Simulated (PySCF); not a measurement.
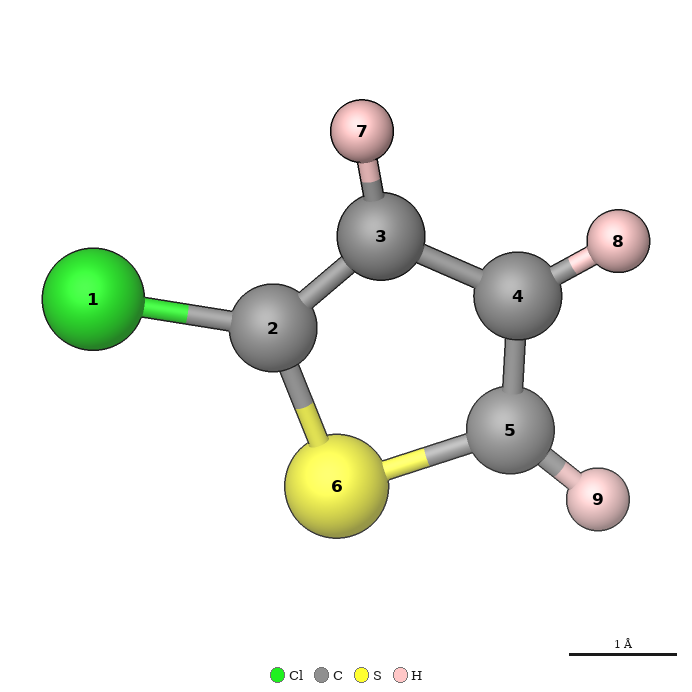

Orthographic view. Atoms fade into the background with distance from the viewer. The computed structure is the end point of a PBE0-D3(BJ)/def2-SVP optimisation. No frequency run is at hand to confirm it as a minimum.

Write a Z-matrix (Å, degrees) in the order of the atom numbers, with these reference atoms: 2 to 1; 3 to 2, 1; 4 to 3, 2, 1; 5 to 4, 3, 2; 6 to 5, 4, 3; 7 to 3, 2, 1; 8 to 4, 5, 6; 9 to 5, 4, 8.

```
Cl 
C    1   1.711
C    2   1.370   1   127.2
C    3   1.423   2   111.7   1  -179.9
C    4   1.369   3   112.9   2     0.1
S    5   1.720   4   111.9   3    -0.1
H    3   1.090   2   123.0   1     0.0
H    4   1.091   5   123.3   6   180.0
H    5   1.089   4   128.3   8     0.1
```

Time and hardware: the PBE0-D3(BJ)/def2-SVP geometry optimisation behind this (9 atoms in its input) took 25 s (wall time) on one thread (processor not recorded).
